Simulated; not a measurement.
## C2H8OSi2: molecular dynamics (part 1 of 3)

C2H8OSi2, computed with RKS B3LYP-D4/def2-SVP.

It belongs to a series of runs on one base structure; here: dynamics from the start.

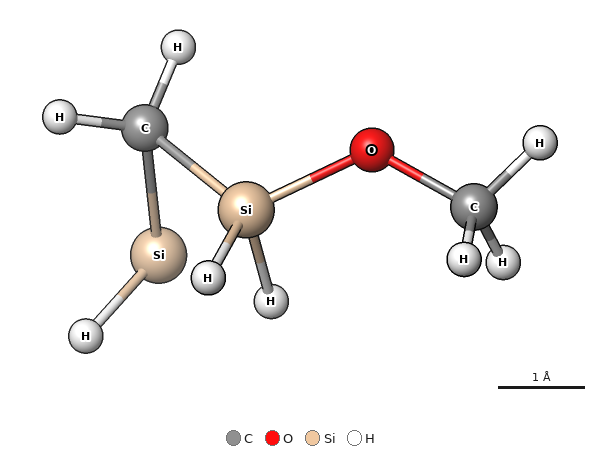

**Figure 1.** The starting structure (ball-and-stick view, seen at a tilt).

Input:
```yaml
crystal:
  periodic: [false, false, false]
  atoms:
    - { symbol: C, position_ang: [-1.591154, 0.303605, 1.745859] }
    - { symbol: O, position_ang: [-0.836949, -0.531587, 0.891195] }
    - { symbol: Si, position_ang: [0.534486, -0.103938, 0.070603] }
    - { symbol: C, position_ang: [0.947665, -1.131397, -1.375566] }
    - { symbol: Si, position_ang: [0.613857, 0.535321, -2.418954] }
    - { symbol: H, position_ang: [-2.080993, 1.119755, 1.184365] }
    - { symbol: H, position_ang: [-0.967222, 0.75329, 2.540283] }
    - { symbol: H, position_ang: [-2.373422, -0.303998, 2.22525] }
    - { symbol: H, position_ang: [1.59715, 0.42351, 0.960435] }
    - { symbol: H, position_ang: [0.216448, -1.922692, -1.590166] }
    - { symbol: H, position_ang: [1.97569, -1.512759, -1.421919] }
    - { symbol: H, position_ang: [1.943048, 1.172156, -1.984233] }
    - { symbol: H, position_ang: [0.041894, 1.164032, -0.812251] }
basis:
  gaussian: { orbitals: def2-SVP }
hamiltonian:
  xc: b3lyp
  dispersion: d4
md:
  timestep: 0.5
  n_steps: 150
  ensemble: nvt_langevin
  temperature: 200.0
  initial_velocities: maxwell_boltzmann
  seed: 227131
  friction: 0.02
  temperature_schedule:
    - { n_steps: 37, end_temperature: 200.0 }
    - { n_steps: 113, end_temperature: 600.0 }
```

Machine: 2 threads of Arm Neoverse N1, 16 GiB of memory available, shared host.

Run as:
```bash
dft run input.yaml --threads 2 --pin off --max-ram 3072MiB --backend cpu --events-out ev --progress --plain --runs-dir out
```

Output:
```
Engine: dft, aarch64-unknown-linux-gnu
Functional definition: B3LYP
  parameter a0 = 0.2
  parameter ax = 0.72
  parameter ac = 0.81
  exchange = (1 - a0 - ax)*slater_x + ax*b88_x + a0*exact_x
  correlation = (1 - ac)*vwn_rpa_c + ac*lyp_c
1253 factors; integrals over basis functions are off by at most 3.7e-4 eV
mean field evaluation 1: about -19989.6058 eV, gradient 6.4e1 eV
mean field evaluation 2: about -19976.7120 eV, gradient 9.6e1 eV
mean field evaluation 4: about -19998.8787 eV, gradient 6.2e0 eV
mean field evaluation 8: about -19998.9695 eV, gradient 7.2e-2 eV
mean field evaluation 16: about -19998.9696 eV, gradient 8.9e-6 eV
mean field -19998.96956383 eV, -734.9485756824 hartree, gradient 8.9e-6 eV, S^2 0.000000; 0 other end points of the search recorded, 0 dependent functions left out
the calculation of the forces begins
reference -19998.96984730 eV, -734.9485860996 hartree; 28, 28 occupied and 90, 90 virtual orbitals, 1253 factors
md step     0: t =     0.00 fs  T =   184.6 K (target 200.0 K)  F+E_penalty+E_count = -19999.46621814 eV  E_kin = 0.310224 eV  (26 SCF iters)
these checks for a lower state are left out or cut short: starts, cluster_reference, orbital_swaps, neighbouring_geometries, increment
1253 factors; integrals over basis functions are off by at most 3.6e-4 eV
mean field -19998.96737358 eV, -734.9484951919 hartree, gradient 4.4e-5 eV, S^2 0.000000; 0 other end points of the search recorded, 0 dependent functions left out
the calculation of the forces begins
reference -19998.96765724 eV, -734.9485056165 hartree; 28, 28 occupied and 90, 90 virtual orbitals, 1253 factors
md step     1: t =     0.50 fs  T =   191.4 K (target 200.0 K)  F+E_penalty+E_count = -19999.46315517 eV  E_kin = 0.321705 eV  (26 SCF iters, 3 dispersion substeps)
[... from here on the SCF iterations and repeated set-up lines of each step are left out, up to the last step ...]
md step     2: t =     1.00 fs  T =   196.5 K (target 200.0 K)  F+E_penalty+E_count = -19999.45426481 eV  E_kin = 0.330123 eV  (26 SCF iters, 3 dispersion substeps)
md step     3: t =     1.50 fs  T =   191.6 K (target 200.0 K)  F+E_penalty+E_count = -19999.44105503 eV  E_kin = 0.321896 eV  (26 SCF iters, 3 dispersion substeps)
md step     4: t =     2.00 fs  T =   190.0 K (target 200.0 K)  F+E_penalty+E_count = -19999.42561095 eV  E_kin = 0.319194 eV  (26 SCF iters, 3 dispersion substeps)
md step     5: t =     2.50 fs  T =   176.3 K (target 200.0 K)  F+E_penalty+E_count = -19999.40952400 eV  E_kin = 0.296243 eV  (26 SCF iters, 3 dispersion substeps)
md step     6: t =     3.00 fs  T =   177.6 K (target 200.0 K)  F+E_penalty+E_count = -19999.39392722 eV  E_kin = 0.298508 eV  (26 SCF iters, 3 dispersion substeps)
md step     7: t =     3.50 fs  T =   164.0 K (target 200.0 K)  F+E_penalty+E_count = -19999.37949474 eV  E_kin = 0.275582 eV  (26 SCF iters, 3 dispersion substeps)
md step     8: t =     4.00 fs  T =   152.3 K (target 200.0 K)  F+E_penalty+E_count = -19999.36475201 eV  E_kin = 0.255978 eV  (26 SCF iters, 3 dispersion substeps)
md step     9: t =     4.50 fs  T =   131.3 K (target 200.0 K)  F+E_penalty+E_count = -19999.34962459 eV  E_kin = 0.220623 eV  (24 SCF iters, 3 dispersion substeps)
md step    10: t =     5.00 fs  T =   128.4 K (target 200.0 K)  F+E_penalty+E_count = -19999.33539956 eV  E_kin = 0.215741 eV  (24 SCF iters, 3 dispersion substeps)
md step    11: t =     5.50 fs  T =   117.8 K (target 200.0 K)  F+E_penalty+E_count = -19999.32009508 eV  E_kin = 0.198031 eV  (24 SCF iters, 3 dispersion substeps)
md step    12: t =     6.00 fs  T =   103.3 K (target 200.0 K)  F+E_penalty+E_count = -19999.30390489 eV  E_kin = 0.173647 eV  (24 SCF iters, 3 dispersion substeps)
md step    13: t =     6.50 fs  T =    86.0 K (target 200.0 K)  F+E_penalty+E_count = -19999.29043839 eV  E_kin = 0.144546 eV  (23 SCF iters, 3 dispersion substeps)
md step    14: t =     7.00 fs  T =    76.7 K (target 200.0 K)  F+E_penalty+E_count = -19999.28133714 eV  E_kin = 0.128825 eV  (23 SCF iters, 3 dispersion substeps)
md step    15: t =     7.50 fs  T =    81.0 K (target 200.0 K)  F+E_penalty+E_count = -19999.27590551 eV  E_kin = 0.136193 eV  (23 SCF iters, 3 dispersion substeps)
md step    16: t =     8.00 fs  T =    87.9 K (target 200.0 K)  F+E_penalty+E_count = -19999.27379911 eV  E_kin = 0.147706 eV  (23 SCF iters, 3 dispersion substeps)
md step    17: t =     8.50 fs  T =    87.6 K (target 200.0 K)  F+E_penalty+E_count = -19999.27567371 eV  E_kin = 0.147135 eV  (23 SCF iters, 3 dispersion substeps)
md step    18: t =     9.00 fs  T =   104.4 K (target 200.0 K)  F+E_penalty+E_count = -19999.28197735 eV  E_kin = 0.175469 eV  (23 SCF iters, 3 dispersion substeps)
md step    19: t =     9.50 fs  T =   109.8 K (target 200.0 K)  F+E_penalty+E_count = -19999.29108989 eV  E_kin = 0.184524 eV  (23 SCF iters, 3 dispersion substeps)
md step    20: t =    10.00 fs  T =   119.6 K (target 200.0 K)  F+E_penalty+E_count = -19999.30189852 eV  E_kin = 0.200941 eV  (23 SCF iters, 3 dispersion substeps)
md step    21: t =    10.50 fs  T =   115.3 K (target 200.0 K)  F+E_penalty+E_count = -19999.31231973 eV  E_kin = 0.193710 eV  (26 SCF iters, 3 dispersion substeps)
md step    22: t =    11.00 fs  T =   119.8 K (target 200.0 K)  F+E_penalty+E_count = -19999.32069080 eV  E_kin = 0.201229 eV  (24 SCF iters, 3 dispersion substeps)
md step    23: t =    11.50 fs  T =   130.0 K (target 200.0 K)  F+E_penalty+E_count = -19999.32704710 eV  E_kin = 0.218525 eV  (26 SCF iters, 3 dispersion substeps)
md step    24: t =    12.00 fs  T =   125.7 K (target 200.0 K)  F+E_penalty+E_count = -19999.33073991 eV  E_kin = 0.211189 eV  (26 SCF iters, 3 dispersion substeps)
md step    25: t =    12.50 fs  T =   135.7 K (target 200.0 K)  F+E_penalty+E_count = -19999.33308386 eV  E_kin = 0.228003 eV  (26 SCF iters, 3 dispersion substeps)
md step    26: t =    13.00 fs  T =   151.5 K (target 200.0 K)  F+E_penalty+E_count = -19999.33592425 eV  E_kin = 0.254583 eV  (26 SCF iters, 3 dispersion substeps)
md step    27: t =    13.50 fs  T =   147.5 K (target 200.0 K)  F+E_penalty+E_count = -19999.33726561 eV  E_kin = 0.247921 eV  (26 SCF iters, 3 dispersion substeps)
md step    28: t =    14.00 fs  T =   139.7 K (target 200.0 K)  F+E_penalty+E_count = -19999.33633107 eV  E_kin = 0.234766 eV  (26 SCF iters, 3 dispersion substeps)
md step    29: t =    14.50 fs  T =   140.9 K (target 200.0 K)  F+E_penalty+E_count = -19999.33374347 eV  E_kin = 0.236692 eV  (25 SCF iters, 3 dispersion substeps)
md step    30: t =    15.00 fs  T =   153.6 K (target 200.0 K)  F+E_penalty+E_count = -19999.32796534 eV  E_kin = 0.258070 eV  (26 SCF iters, 3 dispersion substeps)
md step    31: t =    15.50 fs  T =   144.7 K (target 200.0 K)  F+E_penalty+E_count = -19999.31839942 eV  E_kin = 0.243082 eV  (26 SCF iters, 3 dispersion substeps)
md step    32: t =    16.00 fs  T =   136.3 K (target 200.0 K)  F+E_penalty+E_count = -19999.30474641 eV  E_kin = 0.229096 eV  (26 SCF iters, 3 dispersion substeps)
md step    33: t =    16.50 fs  T =   123.1 K (target 200.0 K)  F+E_penalty+E_count = -19999.29059834 eV  E_kin = 0.206872 eV  (26 SCF iters)
md step    34: t =    17.00 fs  T =   119.2 K (target 200.0 K)  F+E_penalty+E_count = -19999.28066140 eV  E_kin = 0.200305 eV  (24 SCF iters)
md step    35: t =    17.50 fs  T =   131.1 K (target 200.0 K)  F+E_penalty+E_count = -19999.27843699 eV  E_kin = 0.220222 eV  (24 SCF iters)
md step    36: t =    18.00 fs  T =   124.8 K (target 200.0 K)  F+E_penalty+E_count = -19999.28262331 eV  E_kin = 0.209710 eV  (24 SCF iters)
md step    37: t =    18.50 fs  T =   123.6 K (target 200.0 K)  F+E_penalty+E_count = -19999.29088326 eV  E_kin = 0.207646 eV  (24 SCF iters)
md step    38: t =    19.00 fs  T =   139.0 K (target 201.8 K)  F+E_penalty+E_count = -19999.30323764 eV  E_kin = 0.233598 eV  (26 SCF iters)
md step    39: t =    19.50 fs  T =   149.9 K (target 205.3 K)  F+E_penalty+E_count = -19999.31603655 eV  E_kin = 0.251943 eV  (26 SCF iters)
md step    40: t =    20.00 fs  T =   136.3 K (target 208.8 K)  F+E_penalty+E_count = -19999.32623887 eV  E_kin = 0.229119 eV  (26 SCF iters, 3 dispersion substeps)
md step    41: t =    20.50 fs  T =   133.3 K (target 212.4 K)  F+E_penalty+E_count = -19999.33372791 eV  E_kin = 0.224067 eV  (26 SCF iters, 3 dispersion substeps)
md step    42: t =    21.00 fs  T =   137.5 K (target 215.9 K)  F+E_penalty+E_count = -19999.33802384 eV  E_kin = 0.231021 eV  (27 SCF iters, 3 dispersion substeps)
md step    43: t =    21.50 fs  T =   138.6 K (target 219.5 K)  F+E_penalty+E_count = -19999.33864906 eV  E_kin = 0.232915 eV  (26 SCF iters, 3 dispersion substeps)
md step    44: t =    22.00 fs  T =   139.0 K (target 223.0 K)  F+E_penalty+E_count = -19999.33695412 eV  E_kin = 0.233560 eV  (26 SCF iters, 3 dispersion substeps)
md step    45: t =    22.50 fs  T =   141.2 K (target 226.5 K)  F+E_penalty+E_count = -19999.33456923 eV  E_kin = 0.237300 eV  (26 SCF iters, 3 dispersion substeps)
md step    46: t =    23.00 fs  T =   146.1 K (target 230.1 K)  F+E_penalty+E_count = -19999.33139599 eV  E_kin = 0.245455 eV  (26 SCF iters, 3 dispersion substeps)
md step    47: t =    23.50 fs  T =   143.2 K (target 233.6 K)  F+E_penalty+E_count = -19999.32777947 eV  E_kin = 0.240648 eV  (26 SCF iters, 3 dispersion substeps)
md step    48: t =    24.00 fs  T =   148.5 K (target 237.2 K)  F+E_penalty+E_count = -19999.32458829 eV  E_kin = 0.249606 eV  (26 SCF iters, 3 dispersion substeps)
md step    49: t =    24.50 fs  T =   150.6 K (target 240.7 K)  F+E_penalty+E_count = -19999.31910658 eV  E_kin = 0.253137 eV  (26 SCF iters, 3 dispersion substeps)
md step    50: t =    25.00 fs  T =   141.5 K (target 244.2 K)  F+E_penalty+E_count = -19999.30887607 eV  E_kin = 0.237806 eV  (26 SCF iters, 3 dispersion substeps)
md step    51: t =    25.50 fs  T =   143.8 K (target 247.8 K)  F+E_penalty+E_count = -19999.29529518 eV  E_kin = 0.241698 eV  (26 SCF iters, 3 dispersion substeps)
md step    52: t =    26.00 fs  T =   138.2 K (target 251.3 K)  F+E_penalty+E_count = -19999.27699549 eV  E_kin = 0.232269 eV  (26 SCF iters, 3 dispersion substeps)
md step    53: t =    26.50 fs  T =   139.4 K (target 254.9 K)  F+E_penalty+E_count = -19999.25611212 eV  E_kin = 0.234180 eV  (26 SCF iters, 3 dispersion substeps)
md step    54: t =    27.00 fs  T =   144.0 K (target 258.4 K)  F+E_penalty+E_count = -19999.23821825 eV  E_kin = 0.241980 eV  (26 SCF iters, 3 dispersion substeps)
md step    55: t =    27.50 fs  T =   138.3 K (target 261.9 K)  F+E_penalty+E_count = -19999.22637310 eV  E_kin = 0.232374 eV  (24 SCF iters, 3 dispersion substeps)
md step    56: t =    28.00 fs  T =   140.3 K (target 265.5 K)  F+E_penalty+E_count = -19999.22166249 eV  E_kin = 0.235736 eV  (24 SCF iters, 3 dispersion substeps)
md step    57: t =    28.50 fs  T =   128.7 K (target 269.0 K)  F+E_penalty+E_count = -19999.22321138 eV  E_kin = 0.216342 eV  (24 SCF iters, 3 dispersion substeps)
md step    58: t =    29.00 fs  T =   133.4 K (target 272.6 K)  F+E_penalty+E_count = -19999.23045986 eV  E_kin = 0.224081 eV  (25 SCF iters, 3 dispersion substeps)
md step    59: t =    29.50 fs  T =   154.5 K (target 276.1 K)  F+E_penalty+E_count = -19999.24144029 eV  E_kin = 0.259671 eV  (26 SCF iters, 3 dispersion substeps)
md step    60: t =    30.00 fs  T =   154.2 K (target 279.6 K)  F+E_penalty+E_count = -19999.24974498 eV  E_kin = 0.259194 eV  (26 SCF iters, 3 dispersion substeps)
md step    61: t =    30.50 fs  T =   144.7 K (target 283.2 K)  F+E_penalty+E_count = -19999.25208592 eV  E_kin = 0.243073 eV  (26 SCF iters, 3 dispersion substeps)
md step    62: t =    31.00 fs  T =   155.5 K (target 286.7 K)  F+E_penalty+E_count = -19999.24785744 eV  E_kin = 0.261310 eV  (26 SCF iters, 3 dispersion substeps)
md step    63: t =    31.50 fs  T =   139.2 K (target 290.3 K)  F+E_penalty+E_count = -19999.23551995 eV  E_kin = 0.233851 eV  (26 SCF iters, 3 dispersion substeps)
md step    64: t =    32.00 fs  T =   125.0 K (target 293.8 K)  F+E_penalty+E_count = -19999.21947492 eV  E_kin = 0.210044 eV  (27 SCF iters, 3 dispersion substeps)
md step    65: t =    32.50 fs  T =   107.0 K (target 297.3 K)  F+E_penalty+E_count = -19999.20557475 eV  E_kin = 0.179740 eV  (26 SCF iters, 3 dispersion substeps)
md step    66: t =    33.00 fs  T =   106.3 K (target 300.9 K)  F+E_penalty+E_count = -19999.19679209 eV  E_kin = 0.178636 eV  (26 SCF iters, 3 dispersion substeps)
md step    67: t =    33.50 fs  T =   104.5 K (target 304.4 K)  F+E_penalty+E_count = -19999.19732788 eV  E_kin = 0.175619 eV  (26 SCF iters, 3 dispersion substeps)
md step    68: t =    34.00 fs  T =   116.7 K (target 308.0 K)  F+E_penalty+E_count = -19999.20888362 eV  E_kin = 0.196156 eV  (26 SCF iters, 3 dispersion substeps)
md step    69: t =    34.50 fs  T =   131.3 K (target 311.5 K)  F+E_penalty+E_count = -19999.22774998 eV  E_kin = 0.220690 eV  (26 SCF iters, 3 dispersion substeps)
md step    70: t =    35.00 fs  T =   146.8 K (target 315.0 K)  F+E_penalty+E_count = -19999.24731144 eV  E_kin = 0.246705 eV  (26 SCF iters, 3 dispersion substeps)
md step    71: t =    35.50 fs  T =   162.3 K (target 318.6 K)  F+E_penalty+E_count = -19999.25846796 eV  E_kin = 0.272741 eV  (26 SCF iters, 3 dispersion substeps)
md step    72: t =    36.00 fs  T =   162.7 K (target 322.1 K)  F+E_penalty+E_count = -19999.25572339 eV  E_kin = 0.273391 eV  (26 SCF iters, 3 dispersion substeps)
md step    73: t =    36.50 fs  T =   178.5 K (target 325.7 K)  F+E_penalty+E_count = -19999.23837222 eV  E_kin = 0.299870 eV  (26 SCF iters, 3 dispersion substeps)
md step    74: t =    37.00 fs  T =   163.2 K (target 329.2 K)  F+E_penalty+E_count = -19999.20817931 eV  E_kin = 0.274320 eV  (26 SCF iters, 3 dispersion substeps)
md step    75: t =    37.50 fs  T =   136.8 K (target 332.7 K)  F+E_penalty+E_count = -19999.17335105 eV  E_kin = 0.229839 eV  (26 SCF iters, 3 dispersion substeps)
md step    76: t =    38.00 fs  T =   131.3 K (target 336.3 K)  F+E_penalty+E_count = -19999.14405835 eV  E_kin = 0.220663 eV  (26 SCF iters, 3 dispersion substeps)
md step    77: t =    38.50 fs  T =   137.7 K (target 339.8 K)  F+E_penalty+E_count = -19999.12933755 eV  E_kin = 0.231393 eV  (26 SCF iters, 3 dispersion substeps)
md step    78: t =    39.00 fs  T =   143.3 K (target 343.4 K)  F+E_penalty+E_count = -19999.13758250 eV  E_kin = 0.240729 eV  (26 SCF iters, 3 dispersion substeps)
md step    79: t =    39.50 fs  T =   166.8 K (target 346.9 K)  F+E_penalty+E_count = -19999.16468141 eV  E_kin = 0.280276 eV  (26 SCF iters, 3 dispersion substeps)
md step    80: t =    40.00 fs  T =   204.6 K (target 350.4 K)  F+E_penalty+E_count = -19999.19844163 eV  E_kin = 0.343810 eV  (26 SCF iters, 3 dispersion substeps)
md step    81: t =    40.50 fs  T =   230.5 K (target 354.0 K)  F+E_penalty+E_count = -19999.23291182 eV  E_kin = 0.387355 eV  (26 SCF iters, 3 dispersion substeps)
md step    82: t =    41.00 fs  T =   263.3 K (target 357.5 K)  F+E_penalty+E_count = -19999.25953919 eV  E_kin = 0.442447 eV  (26 SCF iters, 3 dispersion substeps)
md step    83: t =    41.50 fs  T =   292.4 K (target 361.1 K)  F+E_penalty+E_count = -19999.26593306 eV  E_kin = 0.491363 eV  (26 SCF iters, 3 dispersion substeps)
md step    84: t =    42.00 fs  T =   279.1 K (target 364.6 K)  F+E_penalty+E_count = -19999.24504910 eV  E_kin = 0.468957 eV  (26 SCF iters, 3 dispersion substeps)
md step    85: t =    42.50 fs  T =   272.2 K (target 368.1 K)  F+E_penalty+E_count = -19999.19888664 eV  E_kin = 0.457441 eV  (26 SCF iters, 3 dispersion substeps)
md step    86: t =    43.00 fs  T =   218.9 K (target 371.7 K)  F+E_penalty+E_count = -19999.14689262 eV  E_kin = 0.367918 eV  (26 SCF iters, 3 dispersion substeps)
```

Timing: the B3LYP-D4/def2-SVP dynamics run behind this (13 atoms in its input) needed 13 min of wall time on 2 threads of Arm Neoverse N1. The machine was shared with other jobs. The program was a development build.
